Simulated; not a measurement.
Geometry relaxation of C₂H₂F₃O

The run: geometry relaxation of C₂H₂F₃O, multiplicity 2. Method and program: UHF/6-31G*.

The input holds or restrains some coordinates. It belongs to a series of runs on one base structure; here: pulled along the bonds that form and break, towards end B. Figures and captions count atoms from 1; the log counts them from 0 in places.

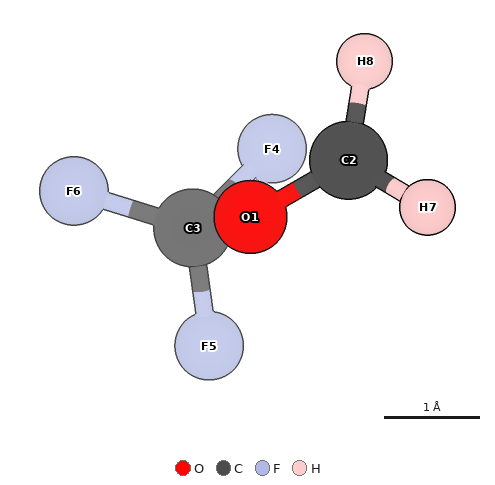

*The starting structure (ball-and-stick view, seen at a tilt; atoms are numbered from 1 in the order of the input).*

Bond lengths as drawn: C–F 1.31 to 1.32 Å, C–H 1.09 to 1.10 Å and C–O 1.22 Å.

### The input
```yaml
crystal:
  periodic: [false, false, false]
  atoms:
    - { symbol: O, position_ang: [0.1195, 1.0482, 0.1881] }
    - { symbol: C, position_ang: [-0.9056, 0.9837, 0.8422] }
    - { symbol: C, position_ang: [0.8231, -0.7277, -0.7128] }
    - { symbol: F, position_ang: [0.0436, -1.6518, -0.1727] }
    - { symbol: F, position_ang: [0.6332, -0.6309, -2.0127] }
    - { symbol: F, position_ang: [2.0886, -0.9175, -0.4112] }
    - { symbol: H, position_ang: [-1.7751, 1.601, 0.5938] }
    - { symbol: H, position_ang: [-1.0273, 0.295, 1.6853] }
magnetization:
  spin_polarized: true
  initial_magnetization: 1
basis:
  gaussian: { orbitals: "6-31G*" }
hamiltonian:
  xc: hf
relax:
  f_tol: 0.15
  max_steps: 25
  restrain: [{ distance: [0, 2], at: 1.42, k: 30.0 }]
output:
  orbitals: {}
```

Hardware: 2 threads of Arm Neoverse V1, 24 GiB of memory available, shared host.

Run as:
```bash
dft run input.yaml --threads 2 --pin off --max-ram 3072MiB --backend cpu --events-out ev --progress --plain --runs-dir out
```

### The program's output
```
The last accepted step is kept in [file] (removed where the run ends without a failure and the disk answers)
Engine: dft, aarch64-unknown-linux-gnu
Functional definition: HF
  exchange = exact_x
  correlation = 0
939 factors; integrals over basis functions are off by at most 3.0e-4 eV
mean field evaluation 1: about -12237.4312 eV, gradient 3.5e1 eV
mean field evaluation 2: about -12237.5229 eV, gradient 3.5e1 eV
mean field evaluation 4: about -12243.7173 eV, gradient 5.0e0 eV
mean field evaluation 8: about -12244.3839 eV, gradient 6.9e-1 eV
mean field evaluation 16: about -12244.4183 eV, gradient 7.5e-4 eV
mean field evaluation 32: about -12244.2511 eV, gradient 6.8e-1 eV
mean field -12244.41825796 eV, -449.9740714153 hartree, gradient 1.7e-5 eV, S^2 0.874154; 0 other end points of the search recorded, 0 dependent functions left out
the calculation of the forces begins
reference -12244.41825796 eV, -449.9740714153 hartree; 25, 24 occupied and 69, 70 virtual orbitals, 939 factors
relax step   1: F+E_penalty+E_count = -12244.41825796 eV  Δ(F+E_penalty+E_count) = +0.000e0 eV  max|allowed force component| = 1.687e0 eV/Å  E_restraint = 7.18271711 eV  max|allowed force component, restraints' pulls added| = 1.653e1 eV/Å  Δτ_max = 0.0000 Å  (93 SCF iters, accepted)
  distance O 0 - C 2 = 2.1120 Å
these checks for a lower state are left out or cut short: starts, cluster_reference, orbital_swaps, neighbouring_geometries, increment
939 factors; integrals over basis functions are off by at most 5.5e-4 eV
mean field -12243.69439291 eV, -449.9474698652 hartree, gradient 1.3e-5 eV, S^2 0.929802; 0 other end points of the search recorded, 0 dependent functions left out
the calculation of the forces begins
reference -12243.69439291 eV, -449.9474698652 hartree; 25, 24 occupied and 69, 70 virtual orbitals, 939 factors
relax step   2: F+E_penalty+E_count = -12243.69439291 eV  Δ(F+E_penalty+E_count) = +7.239e-1 eV  max|allowed force component| = 3.745e0 eV/Å  E_restraint = 1.82631036 eV  max|allowed force component, restraints' pulls added| = 7.757e0 eV/Å  Δτ_max = 0.1974 Å  (58 SCF iters, accepted)
  distance O 0 - C 2 = 1.7689 Å
these checks for a lower state are left out or cut short: starts, cluster_reference, orbital_swaps, neighbouring_geometries, increment
939 factors; integrals over basis functions are off by at most 5.4e-4 eV
mean field -12244.89161781 eV, -449.9914670690 hartree, gradient 5.9e-5 eV, S^2 0.765081; 0 other end points of the search recorded, 0 dependent functions left out
the calculation of the forces begins
reference -12244.89161781 eV, -449.9914670690 hartree; 25, 24 occupied and 69, 70 virtual orbitals, 939 factors
relax step   3: F+E_penalty+E_count = -12244.89161781 eV  Δ(F+E_penalty+E_count) = -1.197e0 eV  max|allowed force component| = 3.249e0 eV/Å  E_restraint = 0.17435225 eV  max|allowed force component, restraints' pulls added| = 6.014e0 eV/Å  Δτ_max = 0.1950 Å  (47 SCF iters, accepted)
  distance O 0 - C 2 = 1.5278 Å
these checks for a lower state are left out or cut short: starts, cluster_reference, orbital_swaps, neighbouring_geometries, increment
939 factors; integrals over basis functions are off by at most 4.1e-4 eV
mean field -12245.48430797 eV, -450.0132480304 hartree, gradient 3.7e-5 eV, S^2 0.763870; 0 other end points of the search recorded, 0 dependent functions left out
the calculation of the forces begins
reference -12245.48430797 eV, -450.0132480304 hartree; 25, 24 occupied and 69, 70 virtual orbitals, 939 factors
relax step   4: F+E_penalty+E_count = -12245.48430797 eV  Δ(F+E_penalty+E_count) = -5.927e-1 eV  max|allowed force component| = 5.545e0 eV/Å  E_restraint = 0.46531775 eV  max|allowed force component, restraints' pulls added| = 1.018e1 eV/Å  Δτ_max = 0.1949 Å  (45 SCF iters, accepted)
  distance O 0 - C 2 = 1.2439 Å
these checks for a lower state are left out or cut short: starts, cluster_reference, orbital_swaps, neighbouring_geometries, increment
939 factors; integrals over basis functions are off by at most 4.6e-4 eV
mean field evaluation 64: about -12245.7186 eV, gradient 7.6e-1 eV
mean field -12245.86484863 eV, -450.0272326418 hartree, gradient 5.1e-5 eV, S^2 0.761167; 0 other end points of the search recorded, 0 dependent functions left out
the calculation of the forces begins
reference -12245.86484863 eV, -450.0272326418 hartree; 25, 24 occupied and 69, 70 virtual orbitals, 939 factors
relax step   5: F+E_penalty+E_count = -12245.86484863 eV  Δ(F+E_penalty+E_count) = -3.805e-1 eV  max|allowed force component| = 3.780e0 eV/Å  E_restraint = 0.02068312 eV  max|allowed force component, restraints' pulls added| = 3.670e0 eV/Å  Δτ_max = 0.1942 Å  (36 SCF iters, accepted)
  distance O 0 - C 2 = 1.3829 Å
these checks for a lower state are left out or cut short: starts, cluster_reference, orbital_swaps, neighbouring_geometries, increment
939 factors; integrals over basis functions are off by at most 4.6e-4 eV
mean field -12246.05792034 eV, -450.0343278963 hartree, gradient 4.2e-5 eV, S^2 0.761183; 0 other end points of the search recorded, 0 dependent functions left out
the calculation of the forces begins
reference -12246.05792034 eV, -450.0343278963 hartree; 25, 24 occupied and 69, 70 virtual orbitals, 939 factors
relax step   6: F+E_penalty+E_count = -12246.05792034 eV  Δ(F+E_penalty+E_count) = -1.931e-1 eV  max|allowed force component| = 1.345e0 eV/Å  E_restraint = 0.02625614 eV  max|allowed force component, restraints' pulls added| = 3.936e-1 eV/Å  Δτ_max = 0.0670 Å  (36 SCF iters, accepted)
  distance O 0 - C 2 = 1.3782 Å
these checks for a lower state are left out or cut short: starts, cluster_reference, orbital_swaps, neighbouring_geometries, increment
939 factors; integrals over basis functions are off by at most 4.6e-4 eV
mean field -12246.08232403 eV, -450.0352247153 hartree, gradient 3.9e-5 eV, S^2 0.760690; 0 other end points of the search recorded, 0 dependent functions left out
the calculation of the forces begins
reference -12246.08232403 eV, -450.0352247153 hartree; 25, 24 occupied and 69, 70 virtual orbitals, 939 factors
relax step   7: F+E_penalty+E_count = -12246.08232403 eV  Δ(F+E_penalty+E_count) = -2.440e-2 eV  max|allowed force component| = 1.230e0 eV/Å  E_restraint = 0.03427230 eV  max|allowed force component, restraints' pulls added| = 1.358e-1 eV/Å  Δτ_max = 0.0594 Å  (36 SCF iters, accepted)
  distance O 0 - C 2 = 1.3722 Å
939 factors; integrals over basis functions are off by at most 4.6e-4 eV
mean field evaluation 96: about -12246.0823 eV, gradient 1.3e-5 eV
```

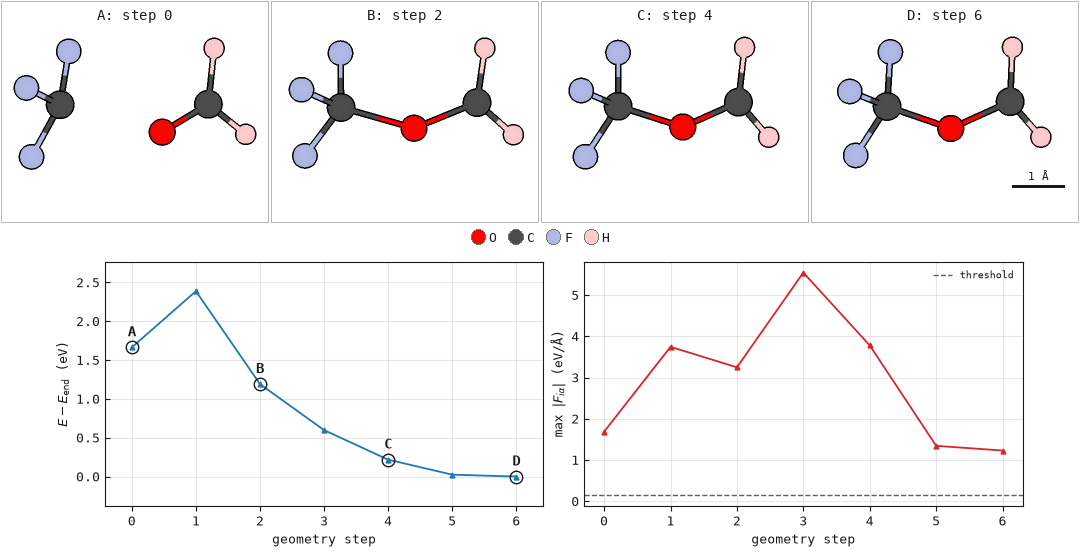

*Frames of the restrained relaxation (ball-and-stick view, seen on its broad side) above the curves, on which the letters mark them (the first geometry is step 0 here and step 1 in the log).*

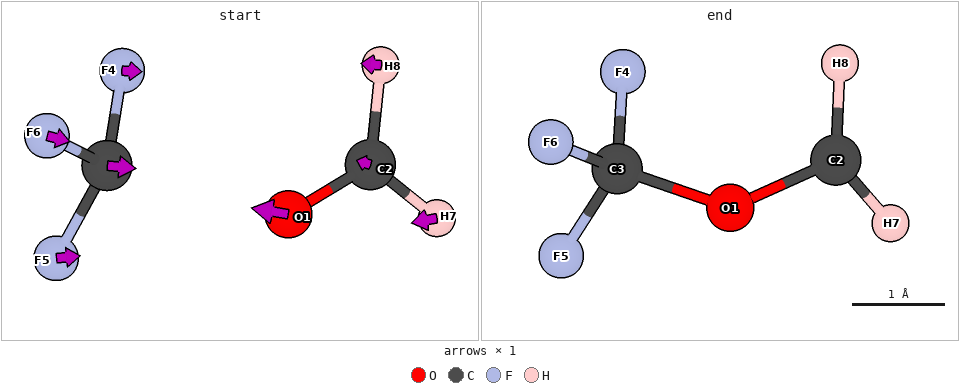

*Before (left) and after (right) the restrained relaxation, at one scale (ball-and-stick view, seen on its broad side). The pink arrows give the displacements, at true length.*

The atom that moves furthest after the best rigid fit is O1 (0.43 Å). By element the largest moves are O 0.43 Å, C 0.33 Å, H 0.30 Å, F 0.28 Å. Among the contacts that change: O1–C3 2.112 → 1.372 Å, O1–C2 1.218 → 1.375 Å, C2–H7 1.095 → 1.070 Å, C2–H8 1.095 → 1.072 Å. New bonds form: O1–C3 (2.11 → 1.37 Å). Among the angles that change: H7–C2–H8 116.2° → 122.6°, O1–C2–H7 121.1° → 115.2°, O1–C2–H8 122.7° → 117.8°. After 6 geometry steps the energy has fallen by 1.664 eV. Largest force component: 1.7 eV/Å at the start, 1.2 eV/Å at the end. (Atoms are counted from 1 in the order of the input.)

```
mean field -12246.08232403 eV, -450.0352247153 hartree, gradient 3.9e-5 eV, S^2 0.760690; 1 other end points of the search recorded, 0 dependent functions left out
the calculation of the forces begins
reference -12246.08232403 eV, -450.0352247153 hartree; 25, 24 occupied and 69, 70 virtual orbitals, 939 factors
Total energy: -12246.08232403 eV, -450.0352247153 hartree
Atom 0 at     0.311614     0.722164    -0.012438 Å, force     0.323284    -1.230278    -0.528226 eV/Å
Atom 1 at    -0.785472     0.869201     0.803362 Å, force     0.058081    -0.135228     0.015209 eV/Å
Atom 2 at     0.654625    -0.494739    -0.545751 Å, force    -0.261921     1.215537     0.517936 eV/Å
Atom 3 at    -0.041462    -1.483745    -0.033129 Å, force     0.027637     0.024083     0.003152 eV/Å
Atom 4 at     0.464446    -0.491627    -1.844536 Å, force    -0.021291     0.005447     0.120649 eV/Å
Atom 5 at     1.925617    -0.722203    -0.322653 Å, force    -0.135828     0.040430    -0.028033 eV/Å
Atom 6 at    -1.567293     1.485597     0.410203 Å, force     0.011050     0.038975    -0.015593 eV/Å
Atom 7 at    -0.962076     0.115352     1.544941 Å, force    -0.001012     0.041035    -0.085093 eV/Å
Dipole moment:    -0.355802     0.045983     0.219256 e Å
```

### Trajectory as extended XYZ (Å, eV, eV/Å), 7 frames, from step=1 to step=7
```
8
Properties=species:S:1:pos:R:3:forces:R:3 step=1 energy=-12244.41826
O     0.1195    1.0482    0.1881   -1.3329   1.2177   1.6869
C    -0.9056    0.9837    0.8422    0.3354   0.1845  -0.4854
C     0.8231   -0.7277   -0.7128    0.3640  -0.9290  -0.7141
F     0.0436   -1.6518   -0.1727    0.6884   0.2668  -0.5464
F     0.6332   -0.6309   -2.0127    0.2566  -0.5382   0.6556
F     2.0886   -0.9175   -0.4112   -0.7928  -0.2345  -0.3396
H    -1.7751    1.6010    0.5938    0.2322  -0.2410  -0.0281
H    -1.0273    0.2950    1.6853    0.2490   0.2736  -0.2290
8
Properties=species:S:1:pos:R:3:forces:R:3 step=2 energy=-12243.69439
O     0.1388    0.8637    0.1206    3.4738   0.8815  -1.3074
C    -0.8722    0.9677    0.8305   -3.1549  -0.7975   1.7737
C     0.7730   -0.5961   -0.6513   -0.2663  -3.7455  -1.5119
F     0.0537   -1.6180   -0.1776    0.3133   1.2497   0.0180
F     0.6293   -0.6200   -1.9752   -0.0759   0.9384   1.2949
F     2.0466   -0.8936   -0.4083   -1.4142   1.5746   0.3748
H    -1.7442    1.5939    0.5780    0.7752  -0.4788  -0.4673
H    -1.0250    0.3024    1.6832    0.3490   0.3775  -0.1747
8
Properties=species:S:1:pos:R:3:forces:R:3 step=3 energy=-12244.89162
O     0.2714    0.7565    0.0259    0.3281  -3.2490  -1.6114
C    -0.9054    0.9406    0.8449    1.2703  -0.9999  -0.7596
C     0.7275   -0.5495   -0.6226   -0.9135   0.2366   1.0424
F     0.0463   -1.5975   -0.1693   -0.1006   1.3710   0.1289
F     0.6195   -0.5926   -1.9494   -0.5172   1.3865   1.5120
F     2.0081   -0.8478   -0.3931   -1.4153   1.7476   0.5216
H    -1.7378    1.5846    0.5661    1.0070  -0.2503  -0.7396
H    -1.0295    0.3057    1.6975    0.3411  -0.2425  -0.0943
8
Properties=species:S:1:pos:R:3:forces:R:3 step=4 energy=-12245.48431
O     0.3087    0.5909   -0.0700   -4.2242   5.5451   3.9188
C    -0.8632    0.8705    0.8037    1.6657  -0.5429  -1.4545
C     0.6545   -0.4990   -0.5595    2.4505  -4.2854  -2.5078
F     0.0123   -1.5604   -0.1379   -0.7712  -0.2273   0.5216
F     0.5731   -0.5029   -1.8804   -0.6422   0.1501  -0.4821
F     1.9439   -0.7375   -0.3385    0.1459   0.1729   0.5708
H    -1.6464    1.5610    0.5091    0.9745  -0.2838  -0.7141
H    -0.9830    0.2774    1.6735    0.4009  -0.5288   0.1473
8
Properties=species:S:1:pos:R:3:forces:R:3 step=5 energy=-12245.86485
O     0.2725    0.7183    0.0231    3.7801  -2.2780  -3.2820
C    -0.7617    0.8569    0.7814   -3.6704   0.6860   2.1769
C     0.6252   -0.4943   -0.5406    0.6886   0.7431   0.0483
F    -0.0585   -1.5224   -0.0886   -0.0829   0.6064   0.0762
F     0.4954   -0.4626   -1.8532   -0.3153   0.2324   0.5631
F     1.9025   -0.7219   -0.2986   -0.5137   0.2216   0.1230
H    -1.5766    1.4430    0.3715    0.2154  -0.2245   0.3143
H    -0.8988    0.1830    1.6050   -0.1018   0.0130  -0.0198
8
Properties=species:S:1:pos:R:3:forces:R:3 step=6 energy=-12246.05792
O     0.3023    0.7141   -0.0120    0.3248  -1.3451  -0.5936
C    -0.7983    0.8735    0.8061    0.1126  -0.2143  -0.0817
C     0.6594   -0.5013   -0.5548   -0.2485   1.1043   0.4772
F    -0.0383   -1.5012   -0.0638    0.0107   0.1609   0.0478
F     0.4899   -0.4927   -1.8600   -0.0417   0.1217   0.3310
F     1.9325   -0.7351   -0.3218   -0.3936   0.2111   0.0093
H    -1.5900    1.4870    0.4180    0.1817  -0.0577  -0.0464
H    -0.9576    0.1559    1.5882    0.0540   0.0192  -0.1436
8
Properties=species:S:1:pos:R:3:forces:R:3 step=7 energy=-12246.08232
O     0.3116    0.7222   -0.0124    0.3233  -1.2303  -0.5282
C    -0.7855    0.8692    0.8034    0.0581  -0.1352   0.0152
C     0.6546   -0.4947   -0.5458   -0.2619   1.2155   0.5179
F    -0.0415   -1.4837   -0.0331    0.0276   0.0241   0.0032
F     0.4644   -0.4916   -1.8445   -0.0213   0.0054   0.1206
F     1.9256   -0.7222   -0.3227   -0.1358   0.0404  -0.0280
H    -1.5673    1.4856    0.4102    0.0111   0.0390  -0.0156
H    -0.9621    0.1154    1.5449   -0.0010   0.0410  -0.0851
```

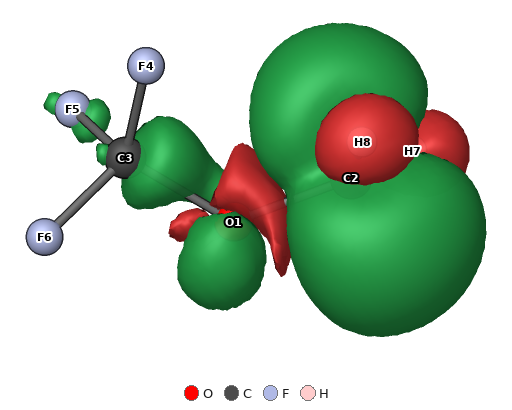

*Isosurfaces of the spin density (α minus β) at +0.015 (green) and −0.015 e/Å³ (red), seen from the side.*

The unpaired spin (1 electron) lies mostly on C2 (about 0.8) and O1 (about 0.1), in electrons by Hirshfeld's partition.

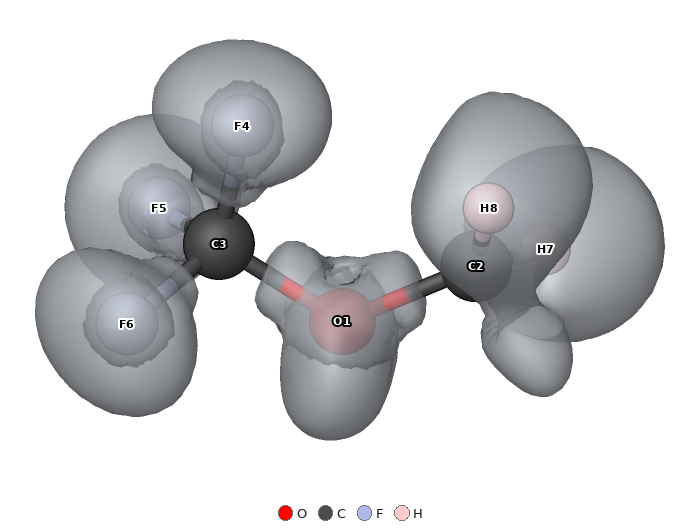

*Isosurface of the ELF at 0.75 (grey), seen from the side. Only the valence region is drawn (cores and ρ < 0.01 e/Å³ removed).*

Values along the shortest contacts: C–F (1.31 Å): the ELF peaks at about 0.85 between the atoms, which marks a polar covalent bond.

### Key numbers

- outcome: converged under the restraints of the input
- total energy: −12246.0823 eV
- mean-field energy: −12246.0823 eV
- ⟨S²⟩: 0.761
- largest force (length of the vector) at the end, held atoms and coordinates included: 1.377 eV/Å
- wall time: 11 s (CPU time 20 s)
- peak memory: 0.22 GiB
